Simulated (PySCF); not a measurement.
# C5H13BOS: what the fields show

The calculation's input:

```
{"job": {"kind": "nmr", "xc": "PBE0", "basis": "pcSseg-1"}, "charge": 0, "multiplicity": 1}
B     -2.178624    -0.847294     1.068140
S     -1.308410    -0.171897    -0.566703
C     -2.251763     1.359460    -0.841287
C      0.218860     0.604408     0.099362
C      1.240130    -0.452518     0.458620
C      1.921122    -1.157704    -0.722131
O      3.184665    -0.576721    -0.389592
C      2.649892     0.080297     0.758839
H     -3.279472    -1.099851     0.709902
H     -2.104406     0.050850     1.843580
H     -1.547987    -1.807134     1.362856
H     -2.378822     1.879286     0.103165
H     -1.730880     1.980435    -1.563555
H     -3.221203     1.068957    -1.232173
H     -0.061470     1.177716     0.983848
H      0.606153     1.270020    -0.673287
H      0.835479    -1.123282     1.215621
H      1.949888    -2.248438    -0.666133
H      1.577832    -0.851289    -1.714082
H      2.766721     1.166569     0.698538
H      3.103375    -0.284926     1.683760
```

Run with:

```sh
OMP_NUM_THREADS=1 python probes_run.py task.json out
```

Geometry: GFN2-xTB.

The calculation used PBE0/pcSseg-1, SCF density, gas phase, non-relativistic (PySCF).

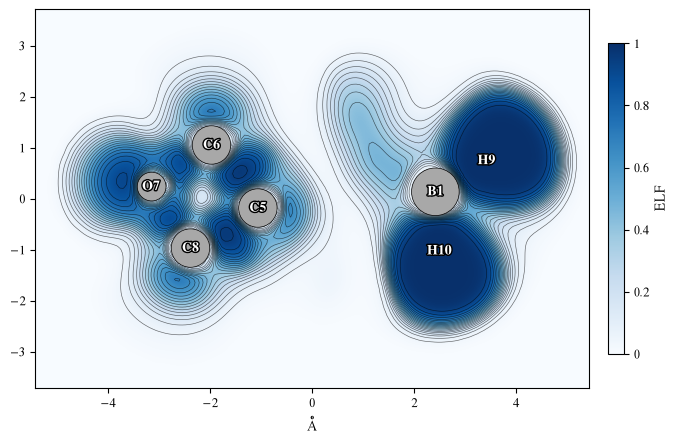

Figure 1. Electron localisation function on the plane of atoms C6, C5 and C8. Grey discs cover the atomic cores.

**Describe what can be read from this map.**

The plane passes through B, C, O and H nuclei.
C–O (1.43 Å): the ELF peaks at about 0.90 between the atoms (a shared but strongly polarised pair).
C–C (1.53 Å): the ELF peaks at about 0.95 between the atoms, as expected for a covalent bond.
B–H (1.18 Å): the ELF climbs to about 1 towards the hydrogen, as it does in any bond to H: a covalent bond by its length.
The ELF also peaks beside O7, away from the bonds: lone-pair regions.

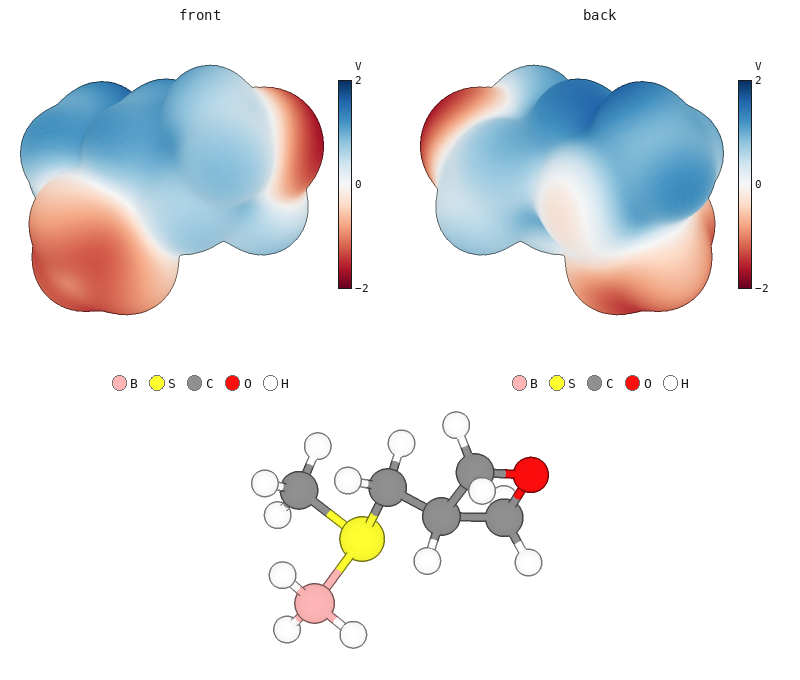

Figure 2. The electrostatic potential painted on the density surface at 0.002 e/bohr³, seen from the front and from behind; red is negative and blue positive. The bare structure is drawn below in the same view.

**Describe the electrostatic potential map.**

The most negative region (about −1.6 V) lies over O7, the most positive (about +1.5 V) over S2, H13 and H16. O7 is a likely acceptor of a hydrogen bond.

Timing: the PBE0/pcSseg-1 NMR shielding run behind this (21 atoms in its input) took 61 s on one thread of Arm Neoverse V1, with a peak memory of 1 GiB. The host was shared with other jobs.
